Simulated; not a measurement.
**Single-point calculation of Ga2P3**

System: Ga2P3 (Pn-3m, 10 atoms in the cell).
Method: DFT, PBE, plane waves, PAW (unnamed code).

The structure was made by swapping elements on the sites of another compound; it need not be a known phase.

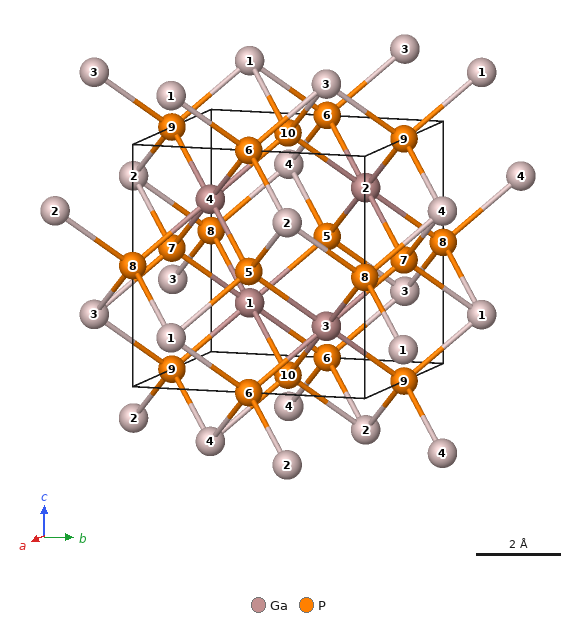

Figure 1. The structure (ball-and-stick view of the cell of the calculation, seen slightly off an axis; neighbours outside the cell are drawn fainter; atoms are numbered from 1 in the order of the input). Near neighbours in the crystal (not all of them lie inside the picture): Ga has 6 P at 2.55 Å; P has 4 Ga at 2.55 Å.

## The input
```yaml
crystal:
  lattice:
    - [5.8922023471, 0.0, 0.0]
    - [0.0, 5.8922023471, 0.0]
    - [0.0, 0.0, 5.8922023471]
  atoms:
    - { symbol: Ga, position: [0.25, 0.25, 0.25] }
    - { symbol: Ga, position: [0.25, 0.75, 0.75] }
    - { symbol: Ga, position: [0.75, 0.75, 0.25] }
    - { symbol: Ga, position: [0.75, 0.25, 0.75] }
    - { symbol: P, position: [0.0, 0.5, 0.5] }
    - { symbol: P, position: [0.0, 0.5, 0.0] }
    - { symbol: P, position: [0.5, 0.0, 0.5] }
    - { symbol: P, position: [0.0, 0.0, 0.5] }
    - { symbol: P, position: [0.5, 0.0, 0.0] }
    - { symbol: P, position: [0.5, 0.5, 0.0] }
kpoints:
  mp_grid: { grid: [6, 6, 6] }
hamiltonian:
  xc: pbe
  pseudopotentials: { kind: paw, source: jth }
scf:
  occupations: { method: methfessel_paxton, width: 0.05 }
output:
  forces: true
  eigenvalues: true
  stress: true
```

Machine: 1 thread of Intel Xeon @ 2.50GHz (Skylake/Cascade Lake), 192 GiB of memory available, shared host.

Launched with:
```bash
dft run input.yaml --threads 1 --pin off --max-ram 2560MiB --backend cpu --events-out ev --progress --plain --runs-dir out
```

## Log
```
Warning: [file] the checks of this Ga dataset prove no rule for summing its radial tables, as where they were carried onto another mesh than they were made on, and Gregory's rule is taken, under which a leading mesh point left out moves its sums only by what lay on the interval it spanned. That does not make them correct, and they differ from Quantum ESPRESSO's on this file; a re-export a fraction of a mesh step off can move them. hamiltonian.pseudopotentials.radial_quadrature: simpson_from_first_knot sums it by `pw.x`'s rule; on a PAW file no value gives `pw.x`'s numbers. What more to know: hamiltonian.pseudopotentials.radial_quadrature, in the input reference
Warning: [file] the checks of this P dataset prove no rule for summing its radial tables, as where they were carried onto another mesh than they were made on, and Gregory's rule is taken, under which a leading mesh point left out moves its sums only by what lay on the interval it spanned. That does not make them correct, and they differ from Quantum ESPRESSO's on this file; a re-export a fraction of a mesh step off can move them. hamiltonian.pseudopotentials.radial_quadrature: simpson_from_first_knot sums it by `pw.x`'s rule; on a PAW file no value gives `pw.x`'s numbers. What more to know: hamiltonian.pseudopotentials.radial_quadrature, in the input reference
Engine: dft, x86_64-unknown-linux-gnu
Pseudopotentials: kind: paw
Pseudopotential: Ga, paw, valence charge 13, recommended cutoff 3600 eV (normal), Ga.paw
Pseudopotential: P, paw, valence charge 5, recommended cutoff 840 eV (normal), P.paw
Functional definition: PBE
  parameter kappa = 0.804
  parameter beta = 0.06672455060314922
  exchange = pbe_x(kappa = kappa, mu = beta*pi^2/3)
  correlation = pbe_c(beta = beta)
name one with --spill-dir DIR, on a local disk that has 1.53 GiB free on top of a fifth of its size, which is kept free (a 1 TiB disk: 206.33 GiB free)
with nothing else changed it takes a maximum of at least 2.56 GiB, with nothing to spare, and 2.81 GiB leaves up to a tenth: --max-ram 2.81GiB where that set the maximum, else more of the term that did, and with no share typed, where 2.81 GiB is over 0.88 of the host's memory or its container's limit, a share of 0.88 or more that holds the maximum too (--max-ram-frac F), where one does; The budget is ten elevenths of this run's memory maximum, which was set by `override`, `--max-ram`. Only more of that lifts it, as far as the next of its terms, where there is one: `probe`, the memory found free on the host or within its container's limit (plus what this process already holds); `hard-limit-fraction`, `--max-ram-frac`'s share of the host's memory or its container's limit, at most the whole. Or run on fewer --threads (every phase holds memory for each worker), or reduce the deck (k-points, bands, cutoff, basis.xc_grid; a resume cannot: its deck is fixed); --dry-run prints the memory plan (there is none under scf.eigensolver.kind: dense, nor of a phonons: deck that is refused for the q-mesh of its integrals; under relax.cell it leaves out what runs after the relaxation; the manual's page Python interface lists what else it leaves out, under The engine at run.memory_plan())
```

## Outcome

- outcome: refused by the program
- space group (tolerance 0.01 Å): Pn-3m (224)

## What went wrong

Settings chosen away from the usual ones: scf.occupations.method set to methfessel_paxton (from gaussian); scf.occupations.width set to 0.05 (from 0.1); hamiltonian.pseudopotentials set to {"kind": "paw", "source": "jth"}; basis.ecutwfc removed. The program refused the input: “memory limit exceeded: the `cold-start seed` phase needs 2.55 GiB against the run's memory maximum of 2.50 GiB; largest carriers: wavefunctions 1.53 GiB, ion tables 0.41 GiB, unmodelled-tail allowance 0.28 GiB, plane-wave basis 0.18 GiB, trial-orbital tables 0.10 GiB …”

Run time: the unnamed-code run behind this (10 atoms in its input) lasted 7.5 s of wall time on one thread of Intel Xeon Platinum 8259CL (Skylake/Cascade Lake). The machine was shared, and the unnamed code was a development build.
